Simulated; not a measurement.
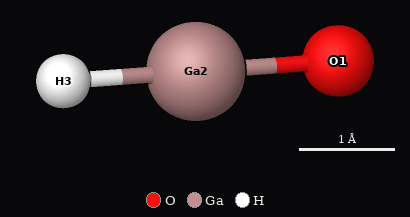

Fig. 1: The input geometry (ball-and-stick view, seen at a tilt; atoms are numbered from 1 in the order of the input). Sticks mark near contacts. Bond lengths as drawn: Ga–H 1.52 Å and Ga–O 1.63 Å.

**Run report: GaHO, single-point calculation**

GaHO, computed with PBE/def2-TZVP, RKS.

The geometry was optimised with wB97X-V/def2-SVP.

**Input**
```yaml
crystal:
  periodic: [false, false, false]
  atoms:
    - symbol: O
      position_ang: [0.333902, -0.192619, 0.063178]
    - symbol: Ga
      position_ang: [1.621586, -1.091488, 0.518024]
    - symbol: H
      position_ang: [2.820013, -1.928092, 0.941398]
basis:
  gaussian:
    orbitals: def2-TZVP
hamiltonian:
  xc: {name: PBE}
```

Machine: 1 thread of Arm Neoverse V2, 128 GiB of memory available, shared host.

Command:
```bash
dft run in.yaml --threads 1 --pin off --max-ram 3480MiB --events-out events.jsonl --progress --plain --runs-dir runs
```

**Log**
```
Functional definition: PBE
  name "PBE"
  parameter kappa = 0.804
  parameter beta = 0.06672455060314922
  exchange = pbe_x(kappa = kappa, mu = beta*pi^2/3)
  correlation = pbe_c(beta = beta)
563 factors; their error is unknown
mean field evaluation 1: about -54417.5328 eV, gradient 8.9e1 eV
mean field evaluation 2: about -54216.9429 eV, gradient 2.1e2 eV
mean field evaluation 4: about -54427.9253 eV, gradient 4.8e1 eV
mean field evaluation 8: about -54431.3436 eV, gradient 2.4e0 eV
mean field evaluation 16: about -54431.3400 eV, gradient 2.0e-5 eV
mean field -54431.33997993 eV, -2000.3148493751 hartree, gradient 2.0e-5 eV, S^2 0.000000; 0 other end points of the search recorded, 0 dependent functions left out
reference -54431.34001033 eV, -2000.3148504923 hartree; 20, 20 occupied and 65, 65 virtual orbitals, 563 factors
Total energy: -54431.34001033 eV, -2000.3148504923 hartree
```

**Summary**

| quantity | value |
| --- | --- |
| outcome | converged |
| total energy | −2000.314850 hartree |
| basis functions | 85 |
| SCF solution under orbital rotations | stable |
| wall time | 0.96 s |
| peak memory | 0.089 GiB |
